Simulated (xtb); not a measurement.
# GaH2ClO (SMILES [OH][GaH][Cl]): GFN-FF

We compute energy and gradient of GaH2ClO. 

Program for the calculation: xtb 6.7.1.

7 further runs of the same task are left out: 7 set aside as unsound or not needed.

### 1 The structure to begin with

The species is GaH2ClO (5 atoms), meant as a singlet with charge 0. SMILES: `[OH][GaH][Cl]`. The coordinates come from a PBE0-D4/def2-TZVP relaxation. This is one conformer, not always the lowest.

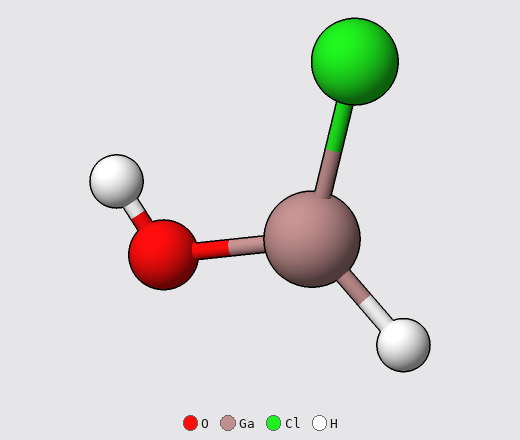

Viewed from a chosen angle; oxygen red, gallium pink, chlorine green, hydrogen white.

### 2 Energy and gradient at GFN-FF

start.xyz

```xyz
5

O     -1.15240000     0.51600000    -0.49690000
Ga     0.47000000     0.20810000     0.14620000
Cl     0.92750000    -1.85660000     0.50460000
H     -1.67230000    -0.28180000    -0.62230000
H      1.47720000     1.34060000     0.42690000
```

Run with:

```sh
$ xtb start.xyz --gff -c 0 --grad | tee out.txt
```

What it wrote:

```text
* xtb version 6.7.1
[...]
         ::                     SUMMARY                     ::
         :::::::::::::::::::::::::::::::::::::::::::::::::::::
         :: total energy              -0.414885076811 Eh    ::
         :: gradient norm              0.021425616333 Eh/a0 ::
         ::.................................................::
         :: bond energy               -0.379338965235 Eh    ::
         :: angle energy               0.000240586864 Eh    ::
         :: torsion energy             0.000392749125 Eh    ::
         :: repulsion energy           0.027391425117 Eh    ::
         :: electrostat energy        -0.062000253383 Eh    ::
         :: dispersion energy         -0.001546846355 Eh    ::
         :: HB energy                 -0.000000392933 Eh    ::
         :: XB energy                  0.000000000000 Eh    ::
         :: bonded atm energy         -0.000023380011 Eh    ::
         :: external energy            0.000000000000 Eh    ::
         :: add. restraining           0.000000000000 Eh    ::
         :: total charge              -0.000000000000 e     ::
[...]
molecular dipole:
                 x           y           z       tot (Debye)
 q only:        0.175      -0.066       0.073       0.511
           -------------------------------------------------
          | TOTAL ENERGY               -0.414885076811 Eh   |
          | GRADIENT NORM               0.021425616333 Eh/α |
           -------------------------------------------------
########################################################################
[WARNING] Runtime exception occurred
-1- gfnff_setup: Could not read topology file.
########################################################################
[...]
```

Standard error:

```text
normal termination of xtb
```

It took 0.021 s on 1 thread of Intel Xeon 6975P-C (Granite Rapids), shared host.

### 3 Results

Level: GFN-FF.

| quantity | value |
| --- | --- |
| steric energy (arbitrary zero) | -0.41489 Eh |
| dipole moment (from atomic charges) | 0.51 D |
| dispersion energy | -4.06 kJ/mol |
| largest force on an atom | 0.782 eV/Å |

**Reading.** The largest force is 0.78 eV/Å: the shape isn't a stationary point for this species at this level.
